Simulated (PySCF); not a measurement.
Single-point calculation of WO$_{2}$F$_{2}$

WO$_{2}$F$_{2}$, computed with PBE/def2-TZVPP, RKS, dispersion D4, core potentials def2-svp (PySCF 2.14.0).

The geometry was optimised with PBE0-D4/def2-TZVP.

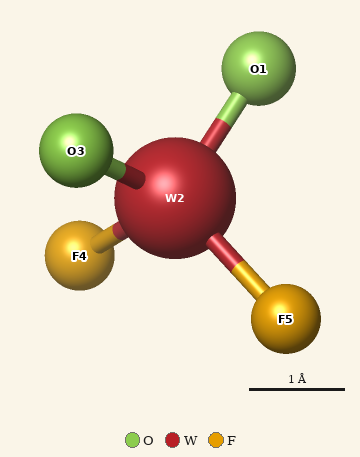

**Figure 1.** The structure (ball-and-stick view, seen at a tilt; atoms are numbered from 1 in the order of the input). Sticks mark near contacts.

## Input (run.py)
```python
# [O]=[W](=[O])([F])[F]
from pyscf import gto, dft

mol = gto.M(
    atom=[
    ('O', (-0.736275, -0.523274, 1.424155)),
    ('W', (0.009844, -0.017536, -0.008327)),
    ('O', (1.519345, -0.781062, -0.068091)),
    ('F', (-1.007547, -0.571803, -1.449819)),
    ('F', (0.258886, 1.813901, 0.051649)),
],
    ecp={'W': 'def2-svp'},
    verbose=3,
    max_memory=1860,
    basis='def2-tzvpp',
    charge=0,
    spin=0,
)

mf = dft.RKS(mol)
mf.xc = 'pbe'
mf.conv_tol = 1e-10
mf.grids.level = 5
mf.disp = 'd4'
mf.kernel()
if not mf.converged:
    mf = mf.newton().run(mf.mo_coeff, mf.mo_occ)

e_final = mf.e_tot
print('E(%s) = %.9f' % ('PBE', e_final))
```

Hardware: 1 thread of Intel Xeon (Granite Rapids), 32 GiB of memory available, shared host.

Command:
```bash
OMP_NUM_THREADS=1 python run.py
```

## The program's output
```
converged SCF energy = -417.352896531633
E(PBE) = -417.352896532
```

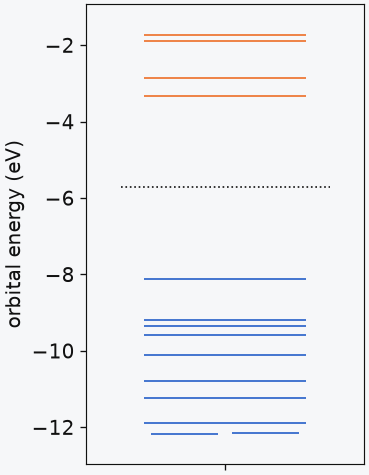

**Figure 2.** Orbital energies near the frontier; the dotted line parts filled from empty levels, and levels within 0.02 eV of each other stand side by side. Highest filled −8.12 eV, lowest empty −3.32 eV, 4.80 eV apart.

## Results in brief

| quantity | value |
| --- | --- |
| outcome | converged |
| total energy | −417.352897 hartree |
| dispersion energy | −0.003956 hartree |
| basis functions | 180 |
| HOMO | −8.12 eV |
| LUMO | −3.32 eV |
| dipole moment | 1.66 D |
| wall time | 29 s |
| peak memory | 1.6 GiB |
